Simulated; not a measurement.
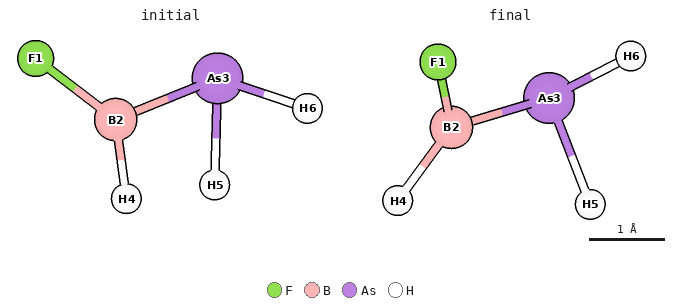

The structure of BAsH3F (coarse preliminary run) before (left) and after (right) a relaxation, at one scale.

Style: ball-and-stick. Shown at a tilt.

The start comes from a force field.

All numbers below come from RKS PBE-D4/def2-SVP. Set-up: force threshold 0.03 eV/Å; at most 200 steps.

**What changed between the two?**

The energy falls by 33.4 kJ/mol in 17 accepted moves (18 points after the start). The largest force component goes from 1.9 to 0.014 eV/Å. The line search rejected the trial step at point 17 of the run, counted from 0. H4 moves most after the best rigid fit: 1.10 Å. Largest moves by element: H 1.10 Å, F 1.04 Å, As 0.36 Å, B 0.14 Å. Some distances before and after: As3–H5 1.595 → 1.534 Å, F1–B2 1.384 → 1.331 Å, As3–H6 1.578 → 1.535 Å, B2–H4 1.189 → 1.221 Å. Among the angles between lasting bonds that change: F1–B2–H4 122.4° → 117.5°, As3–B2–H4 117.2° → 121.8°, B2–As3–H6 92.7° → 95.2°. Among other motions, groups turn about B2–As3 by about 90°.

Run time: the run behind this (6 atoms in its input) took 16 s of wall time on 2 threads of Arm Neoverse V2. Command: `dft run in.yaml --threads 2 --pin off --events-out ev --progress --plain --max-ram 4352MiB`. The host was shared, and the program was a development build.
